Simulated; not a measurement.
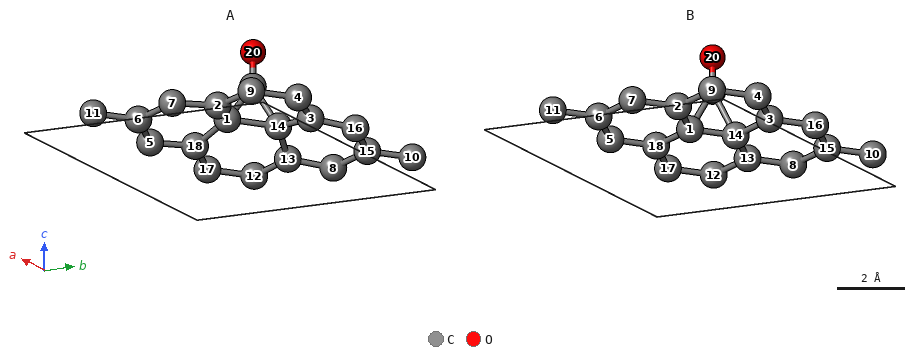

Two geometries of a slab of composition C19O, drawn at one scale. One is the start of a relaxation, the other its converged end. The picture is a ball-and-stick view of the cell of the calculation, outlined in the plane, without the vacuum (origin shifted), seen from a free direction.

Theory: DFT PBE-D3(BJ), scalar-relativistic, plane waves, PAW. (plane-wave cutoff 420 eV; k-point mesh 2 × 2 × 1; occupations gaussian; smearing width 0.02 eV; no spin polarisation; atoms relaxed in a fixed cell; force threshold 0.03 eV/Å; at most 60 steps)

**Which geometry has the lower energy?**

Structure A is the relaxed one. It is CO on graphene monolayer, set down by a guess. The run was meant to prepare an end point of a later path (molecule hop) calculation, from a guessed geometry; whether the relaxed structure still is that end point isn't judged here. The energy falls by 1.078 eV per cell of the calculation in 7 geometry steps. The largest force component goes from 3.2 to 0.023 eV/Å. A C atom moves most relative to the structure's centre: 0.34 Å at 14° to the normal (+c side). By element the largest moves are C 0.34 Å, O 0.22 Å. The cell doesn't change. Some distances before and after: C–C 1.424 → 1.588 Å, C–C 1.582 → 1.479 Å, C–C 1.561 → 1.476 Å, C–C 1.424 → 1.465 Å. Bond angles that change, for instance: C–C–C 101.2° → 115.4°, C–C–C 101.9° → 115.2°, C–C–C 104.3° → 115.4°. Cost: 29 s on 1 thread of AMD EPYC 9R14 (Zen 4), with other jobs on the host, peak memory 0.68 GiB.

Limits of the set-up: the periodic images lie only 7.4 Å apart, so the values are limited by the cell's size.
